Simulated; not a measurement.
Si: single-point calculation

- system: Si (disordered cell, 20 atoms in the cell)
- method: DFT PBE, scalar-relativistic, plane waves, PAW, no spin polarisation

It belongs to a series of runs on one base structure; here: last frame at 2530 K on a finer mesh. Figures and captions count atoms from 1; the log counts them from 0 in places.

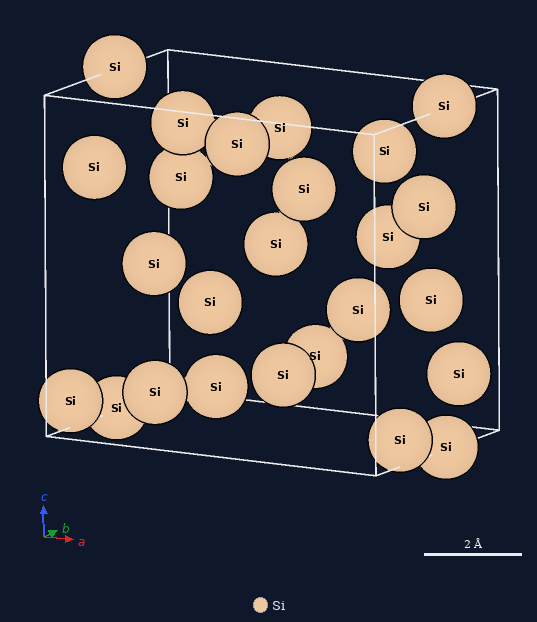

The input geometry (spheres-only view of the cell of the calculation, seen slightly off an axis). An atom can appear more than once, as a periodic image.

Summary:

```csv
quantity,value
outcome,converged
electrons treated,80
free energy,−12701.1475 eV
Fermi energy,6.731 eV
gap on the k-point mesh,none (metallic)
pressure,0.39 GPa
largest force (length of the vector),4.810 eV/Å
hardware,"2 threads of Intel Xeon @ 2.50GHz (Skylake/Cascade Lake), 189 GiB of memory available, shared host"
wall time,42 s (CPU time 81 s)
peak memory,0.73 GiB
```

Input:
```yaml
crystal:
  lattice:
    - [7.281286, 0.013844, -0.243129]
    - [0.013844, 7.471599, -0.0584]
    - [-0.243129, -0.0584, 7.152354]
  atoms:
    - { symbol: Si, position: [0.1476220404, 0.4858107267, 0.4588830042] }
    - { symbol: Si, position: [0.3317738206, 0.4898109852, 0.1190290727] }
    - { symbol: Si, position: [0.9211498897, 0.8845100428, 0.1720346274] }
    - { symbol: Si, position: [0.0098176914, 0.5423413161, 0.0125507497] }
    - { symbol: Si, position: [0.6959465552, 0.9188887702, 0.5427682721] }
    - { symbol: Si, position: [0.0514432728, 0.9632282152, 0.63703867] }
    - { symbol: Si, position: [0.1392019066, 0.7462512674, 0.8363628733] }
    - { symbol: Si, position: [0.4278439939, 0.7250829575, 0.5163421168] }
    - { symbol: Si, position: [0.0324983717, 0.3143082932, 0.7505538442] }
    - { symbol: Si, position: [0.7390603846, 0.7784922124, 0.8174964216] }
    - { symbol: Si, position: [0.6081835725, 0.2986242002, 0.2100293265] }
    - { symbol: Si, position: [0.8891154297, 0.1601564457, 0.4528885556] }
    - { symbol: Si, position: [0.3832913015, 0.8807457062, 0.8317955312] }
    - { symbol: Si, position: [0.4806136899, 0.2758470282, 0.8758403089] }
    - { symbol: Si, position: [0.9117798528, 0.6898995991, 0.4125705844] }
    - { symbol: Si, position: [0.59205596, 0.5171019205, 0.7242819704] }
    - { symbol: Si, position: [0.5265108082, 0.7771909942, 0.1913100657] }
    - { symbol: Si, position: [0.3868217536, 0.3012732466, 0.3973026176] }
    - { symbol: Si, position: [0.3139575825, 0.0439019566, 0.1593394744] }
    - { symbol: Si, position: [0.9799321634, 0.2502366553, 0.0686995946] }
basis:
  ecutwfc: 420
kpoints:
  mp_grid: { grid: [3, 3, 3] }
hamiltonian:
  xc: pbe
scf:
  occupations: { method: fermi_dirac, width: 0.218 }
output:
  forces: true
  stress: true
  eigenvalues: true
  populations: true
  write_density: true
  write_potential: true
  elf: true
  volumetric_format: npy
```

Run as:
```bash
dft run input.yaml --threads 2 --pin off --max-ram 5120MiB --backend cpu --events-out ev --progress --plain --runs-dir out
```

Log:
```
band count auto-derived: 64 (N_el = 80.0; filled up to band 40; 60 by the electrons, moments and atoms)
Engine: dft, x86_64-unknown-linux-gnu
Pseudopotentials: kind: paw
Pseudopotential: Si, paw, valence charge 4, recommended cutoff 420 eV (normal), Si.paw
Functional definition: PBE
  parameter kappa = 0.804
  parameter beta = 0.06672455060314922
  exchange = pbe_x(kappa = kappa, mu = beta*pi^2/3)
  correlation = pbe_c(beta = beta)
Crystal: 20 atoms, lattice volume = 388.641 Å³
Basis set: ecut = 420 eV, 7613 PW (Γ), exchange–correlation on 100×100×96 points (8 copies of the dense FFT grid, shifted against one another)
Bands: 64, of which v1, the nominal top of the filled ones, is band 40 counted from 1 (39 counted from 0)
Symmetry: 1 space group operations
Space group: P1 (ITA 1), of the structure as read, at distance tolerance 7.3e-5 Å
k-points: 14 of 27 (time reversal used)
Non-local potential: Si, projectors of the file, l = 0: 2, l = 1: 2, l = 2: 2
PAW form: soft (Blöchl's): semilocal exchange-correlation on the pseudo side does not see the compensation charge
PAW one-centre angular grid: Si, 110 points (default); XC on 64 Gauss nodes
Initial density: superposition of atomic densities (neutral atoms: chi_scale 0, normalization atom), corrected by the library's trained network
Initial wavefunctions: pseudopotential atomic-orbital guess
Functional: x = pbe(κ = 0.804, μ = 0.2195149727645171), c = pbe(β = 0.06672455060314922)
SCF iter   1: F=—  HF=-12701.146899 eV  |F-HF|=—  |Δ(HF+E_count)|=         —  Δρ=2.66e-3  dr2=4.23e-2  ethr=1.77e-3  ⟨swp⟩=8.0  Hψ=4586  notcnv=0
preconditioner: auto → Kerker (q_TF=auto, 2.096 Å⁻¹)  [metal: Δε(μ)=0.010 eV  Ē_g=7.482 eV  σ=0.218 eV  W_gap=0.01  n_scr=66 (ndim 8)  ℏωp=16.8 eV  f_vac=0.000  D(μ)=9.68/eV (n_scr^D=72)]
SCF iter   2: F=—  HF=-12701.147709 eV  |F-HF|=—  |Δ(HF+E_count)|=   8.10e-4  Δρ=1.58e-3  dr2=1.39e-2  ethr=5.29e-5  ⟨swp⟩=1.8  Hψ=1116  notcnv=0
SCF iter   3: F=—  HF=-12701.147563 eV  |F-HF|=—  |Δ(HF+E_count)|=   1.46e-4  Δρ=2.66e-4  dr2=6.70e-4  ethr=1.74e-5  ⟨swp⟩=2.6  Hψ=1385  notcnv=0
SCF iter   4: F=—  HF=-12701.147522 eV  |F-HF|=—  |Δ(HF+E_count)|=   4.03e-5  Δρ=1.20e-4  dr2=1.18e-4  ethr=8.38e-7  ⟨swp⟩=1.0  Hψ=896  notcnv=0
SCF iter   5: F=—  HF=-12701.147525 eV  |F-HF|=—  |Δ(HF+E_count)|=   2.76e-6  Δρ=2.99e-5  dr2=7.94e-6  ethr=1.47e-7  ⟨swp⟩=2.0  Hψ=1469  notcnv=0
SCF iter   6: F=—  HF=-12701.147539 eV  |F-HF|=—  |Δ(HF+E_count)|=   1.40e-5  Δρ=9.69e-6  dr2=9.33e-7  ethr=9.92e-9  ⟨swp⟩=2.6  Hψ=1608  notcnv=0
SCF iter   7: F=-12701.147539 eV  HF=-12701.147539 eV  |F-HF|=1.31e-9  |Δ(HF+E_count)|=   2.33e-7  Δρ=2.45e-6  dr2=5.54e-8  ethr=1.25e-10  ⟨swp⟩=11.1  Hψ=7091  notcnv=0
SCF 1 converged in 7 iterations: F = -12701.147539 eV  dr2 = 5.54e-8
  greatest PAW one-centre occupation: 0.700 electrons in one spin orbital (limit 2), on the Si atom at site 19 (counted from 0), in its partial waves of l = 0
```

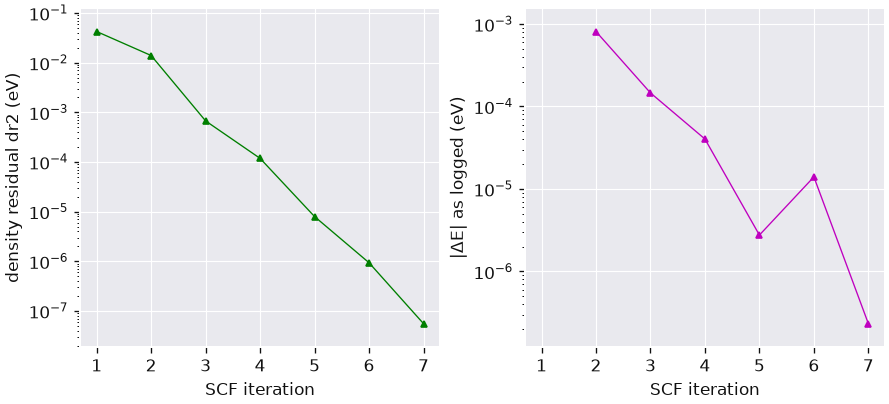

Convergence of the self-consistent field: density residual dr2 and size of the energy change against the SCF iteration. The residual falls at every step.

```
SCF converged after 7 iterations
Free energy (F): -12701.147539 eV
Harris-Foulkes:  -12701.147539 eV  (|F-HF|=1.31e-9)
Internal energy: -12699.641455 eV  (E = F + TS)
E sigma→0 (E₀):  -12700.394497 eV
Entropy (-TS):   -1.506084 eV (-75.304 meV/atom)
Fermi energy:    6.730508 eV
--- Per-component energies (eV) ---
  E_band       = 130.996654
  E_kinetic    = 786.726280
  E_local      = -507.985109  (includes V_loc(G=0)·N_el)
  E_nonlocal   = 518.320858
  E_hartree    = 150.645632
  E_xc         = -1098.787371
  E_vxc        = -927.235145  (∫ρ·V_xc dr)
  E_paw        = -10245.637843  (= ΣΔE_a)
  E_vpaw       = -40.122492  (= ΣTr[D̂ρ^β])
  E_aug_tail   = 0.000140  (compensation charges beyond the density's cutoff)
  E_ewald      = -2302.924041
  E_smearing   = -1.506084  (= −TS)
  E_closure    = 0.000000  (closes the sum)
  Σ components = -12701.147539   (vs F -12701.147539, Δ=0.00e0)
--- Forces (eV/Å), atoms counted from 1 ---
  atom   1  Si    -0.07475874     0.00003677     1.11550530
  atom   2  Si     0.51841686     0.50429276    -0.37605874
  atom   3  Si    -0.02460623     0.58103102    -1.48898647
  atom   4  Si    -0.59579057     1.04440172     0.69122176
  atom   5  Si     0.29826973     0.65629636    -0.98476866
  atom   6  Si     0.40386186     0.05308791    -0.26621643
  atom   7  Si    -3.15180414    -2.15652584     0.30218495
  atom   8  Si    -0.98362911    -0.42377407     0.04828556
  atom   9  Si     0.29691648    -0.07743609    -1.06840617
  atom  10  Si     0.31463448     0.26489475     2.40730738
  atom  11  Si     2.06075966    -0.33795327    -1.73188825
  atom  12  Si    -0.66917988     1.08632384    -0.97455743
  atom  13  Si     4.16871528     2.39048980    -0.20916343
  atom  14  Si    -0.74358350    -0.57644016     0.75691645
  atom  15  Si    -0.57995293     0.07375872     0.45493239
  atom  16  Si     0.20240286    -0.21188768    -0.81938935
  atom  17  Si    -0.16581328    -0.03039476    -0.04707373
  atom  18  Si    -0.98285394    -1.03392829     1.42681337
  atom  19  Si    -0.11648117     0.11452993    -0.03309670
  atom  20  Si    -0.17555744    -1.92079036     0.79646138
  max |Σ_I F_I| component: 3.37e-5 eV/Å
--- Stress (GPa, compression-positive) ---
        0.955719       0.899749      -1.418039
        0.899749       0.637505      -3.890931
       -1.418039      -3.890931      -0.435975
  P = ⅓ Tr σ = 0.3857 GPa (3.857 kbar)
--- Band table (eV; the first three rows and the last of 14) ---
  k-point 0: bands = ["-6.0253", "-4.6725", "-4.0368", "-3.8653", "-3.2068", "-2.8473", "-2.7153", "-2.0889", "-1.6137", "-1.2677", "-0.8335", "-0.6560", "-0.3294", "-0.1732", "0.0677", "0.5601", "0.7591", "0.9945", "1.3475", "1.9275", "2.1292", "2.7668", "3.1105", "3.1617", "3.4045", "3.7540", "4.1339", "4.3283", "4.5847", "5.0815", "5.3066", "5.4535", "5.5237", "5.8873", "5.9201", "6.0836", "6.4822", "6.6611", "6.8919", "7.0356", "7.1171", "7.4359", "7.5071", "7.6666", "7.8365", "7.9638", "8.0671", "8.2221", "8.2718", "8.4456", "8.6531", "8.8353", "9.0712", "9.2672", "9.2766", "9.5122", "9.6000", "9.7436", "9.7809", "9.8554", "10.0663", "10.2343", "10.3971", "10.6202"]
  k-point 1: bands = ["-5.7826", "-5.0728", "-3.9941", "-3.8063", "-3.3512", "-2.9993", "-2.4607", "-1.9927", "-1.8363", "-1.4576", "-1.1610", "-0.5716", "-0.4594", "-0.0535", "0.3865", "0.8837", "1.1945", "1.3833", "1.7920", "2.0890", "2.4446", "2.6878", "2.9057", "3.2227", "3.6467", "3.8183", "4.0500", "4.2827", "4.4613", "4.6690", "4.8606", "5.1279", "5.2367", "5.4374", "5.6584", "5.7894", "6.0063", "6.1523", "6.4805", "6.6153", "6.8265", "7.0634", "7.2785", "7.5686", "7.6673", "7.8080", "8.1011", "8.2333", "8.4061", "8.5590", "8.7631", "9.0340", "9.2218", "9.3772", "9.4831", "9.6458", "9.8446", "10.0763", "10.1545", "10.2867", "10.4421", "10.6117", "10.8087", "11.0483"]
  k-point 2: bands = ["-5.8413", "-5.0674", "-4.0017", "-3.6904", "-3.3603", "-2.9261", "-2.4795", "-2.0914", "-1.7578", "-1.4813", "-0.8185", "-0.5537", "-0.2923", "-0.1820", "0.2646", "0.6989", "0.8360", "0.9515", "1.9819", "2.1662", "2.4525", "2.6772", "2.8447", "3.2301", "3.3732", "3.5942", "4.0483", "4.4198", "4.5547", "4.6861", "4.9573", "5.1475", "5.4150", "5.6910", "5.8130", "5.9895", "6.1259", "6.2017", "6.4567", "6.6721", "6.8120", "7.1351", "7.2888", "7.5639", "7.6713", "8.0191", "8.1193", "8.3291", "8.4631", "8.6350", "8.7252", "9.0155", "9.2382", "9.3570", "9.4455", "9.7892", "9.8758", "10.0135", "10.1416", "10.3164", "10.4948", "10.6246", "10.7846", "11.0739"]
  k-point 13: bands = ["-5.4324", "-4.9082", "-4.5892", "-4.1338", "-3.4344", "-3.1359", "-2.9795", "-2.3031", "-1.2694", "-0.9681", "-0.5237", "-0.2144", "0.0229", "0.2742", "0.6184", "0.6812", "1.2682", "1.5525", "1.9112", "2.0910", "2.4431", "2.5417", "2.7887", "3.2234", "3.3394", "3.4610", "3.7015", "3.8679", "4.1069", "4.3615", "4.5143", "4.6479", "4.9833", "5.1114", "5.2502", "5.5196", "5.7990", "6.1253", "6.2614", "6.5629", "6.8078", "7.1809", "7.4595", "7.5613", "7.8154", "8.0654", "8.2461", "8.3471", "8.5995", "8.8692", "8.9301", "9.1919", "9.3828", "9.5269", "9.8286", "10.0535", "10.1820", "10.3290", "10.3872", "10.5754", "10.7170", "10.8966", "11.0619", "11.1202"]
--- Löwdin populations: 20 sites ---
  site symbol       q [e]
     0     Si      3.9431
     1     Si      3.8594
     2     Si      3.9533
     3     Si      3.9302
     4     Si      3.8858
     5     Si      3.8679
     6     Si      3.8678
     7     Si      3.9123
     8     Si      3.9558
     9     Si      3.9033
    10     Si      3.9058
    11     Si      3.9530
    12     Si      3.9217
    13     Si      4.0118
    14     Si      3.9721
    15     Si      3.9481
    16     Si      3.9761
    17     Si      3.9329
    18     Si      3.9683
    19     Si      3.9294
  spilling = 0.017522 (of n_electrons = 80.000000)
```

File populations.tsv:
```
# site	symbol	l	j	q
# orbitals = lowdin
# n_electrons = 80.000000
# spilling = 0.017522
0	Si	0_3S	-	1.333163
0	Si	1_3P	-	2.609968
1	Si	0_3S	-	1.367466
1	Si	1_3P	-	2.491976
2	Si	0_3S	-	1.516245
2	Si	1_3P	-	2.437086
3	Si	0_3S	-	1.291505
3	Si	1_3P	-	2.638718
4	Si	0_3S	-	1.340013
4	Si	1_3P	-	2.545754
5	Si	0_3S	-	1.320120
5	Si	1_3P	-	2.547820
6	Si	0_3S	-	1.223732
6	Si	1_3P	-	2.644066
7	Si	0_3S	-	1.393024
7	Si	1_3P	-	2.519312
8	Si	0_3S	-	1.420592
8	Si	1_3P	-	2.535202
9	Si	0_3S	-	1.385880
9	Si	1_3P	-	2.517433
10	Si	0_3S	-	1.417214
10	Si	1_3P	-	2.488596
11	Si	0_3S	-	1.422670
11	Si	1_3P	-	2.530283
12	Si	0_3S	-	1.349820
12	Si	1_3P	-	2.571858
13	Si	0_3S	-	1.486386
13	Si	1_3P	-	2.525429
14	Si	0_3S	-	1.369451
14	Si	1_3P	-	2.602644
15	Si	0_3S	-	1.357590
15	Si	1_3P	-	2.590506
16	Si	0_3S	-	1.495920
16	Si	1_3P	-	2.480212
17	Si	0_3S	-	1.343321
17	Si	1_3P	-	2.589550
18	Si	0_3S	-	1.516210
18	Si	1_3P	-	2.452110
19	Si	0_3S	-	1.500706
19	Si	1_3P	-	2.428684
```

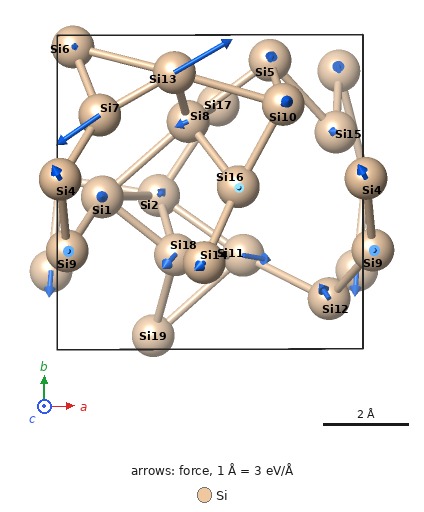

Forces on the atoms as blue arrows (ball-and-stick view of the cell of the calculation, along the c axis; atoms are numbered from 1 in the order of the input); the smallest are left out. The largest act on Si13 (4.81 eV/Å); Si7 (3.83 eV/Å); Si11 (2.71 eV/Å); Si10 (2.44 eV/Å), among others. The geometry is not a stationary point of this energy.

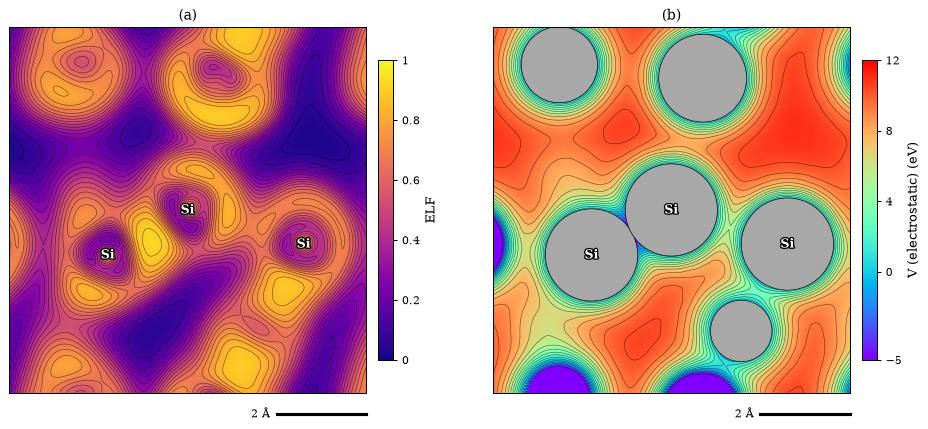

(a) ELF; (b) electrostatic potential (local pseudopotential plus Hartree) felt by an electron on the (001) plane of the calculation cell. Grey discs, where drawn, cover atomic cores. The section cuts through Si sites. Si–Si (2.05 Å): the ELF peaks at about 0.90 between the atoms, which marks a shared electron pair. Outside the cores the potential energy rises away from the atoms and is highest about 2.4 Å from the nearest atoms; outside the discs it spans about 16 eV, and its zero is arbitrary. The fields are those of the smooth PAW valence density.
